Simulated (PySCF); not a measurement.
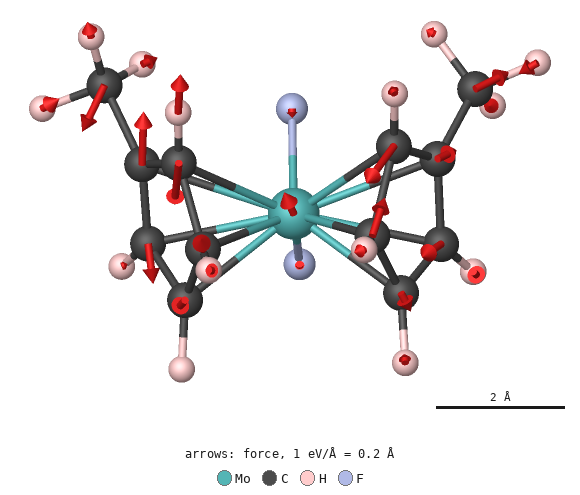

Starting geometry of C12H14F2Mo with the computed forces as red arrows. Style: ball-and-stick. Shown at a tilt.

The start comes from GFN2-xTB. Its atoms were then displaced at random by about 0.03 Å.

Computed with PBE0-D3(BJ)/def2-SVP geometry optimisation, gas phase in PySCF. 

Question: Is this structure relaxed? If not, where do the atoms go?

Answer: It isn't relaxed: the largest force vector, on a C atom, is 6.20 eV/Å. The final displacements have little in common with the starting forces (cosine between the two patterns 0.16). The energy falls by 43.7 kcal/mol in 30 geometry steps. The atom that moves furthest after the best rigid fit is an H atom (0.89 Å). Largest moves by element: H 0.89 Å, C 0.20 Å, Mo 0.12 Å, F 0.11 Å. Near-neighbour distances that change, for instance: C–Mo 2.439 → 2.304 Å, C–C 1.542 → 1.435 Å, C–H 1.005 → 1.088 Å, C–Mo 2.503 → 2.423 Å. Among the angles between lasting bonds that change: Mo–C–H 139.5° → 125.5°, Mo–C–H 136.5° → 124.9°, Mo–C–H 129.0° → 117.7°. Among other motions, torsion angles change about C–C by about 45°. Cost: 17 min on 2 threads of Intel(R) Xeon(R) 6975P-C, with other jobs on the host.
